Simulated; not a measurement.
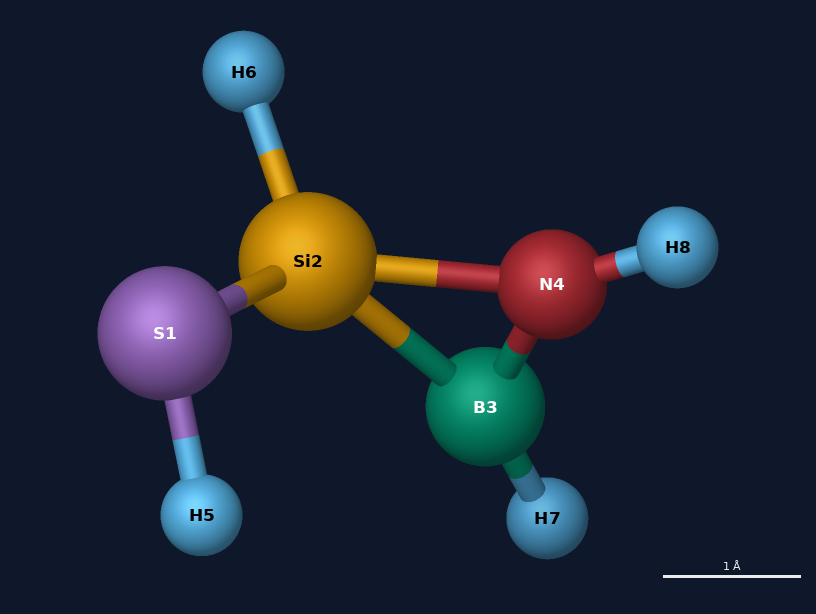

The view is orthographic, and the bar gives the scale. The geometry was computed by an optimisation with PBE-D4/def2-SVP. No frequency run is at hand to confirm it as a minimum.

Write Cartesian coordinates in Å in the frame of the picture: x to the right, y up, z towards the viewer, origin at the mean of the atomic positions.

```xyz
8
BH4NSSi
S   -1.71  -0.03   1.71
Si  -0.66   0.50  -0.10
B    0.64  -0.56  -1.08
N    1.13   0.33  -0.13
H   -1.44  -1.36   1.62
H   -1.13   1.89  -0.40
H    1.10  -1.38  -1.85
H    2.05   0.60   0.23
```

The run behind this (8 atoms in its input) took 23 s (wall time) on 2 threads of Arm Neoverse V1. The host was shared, so the time is rough. The program was a development build.
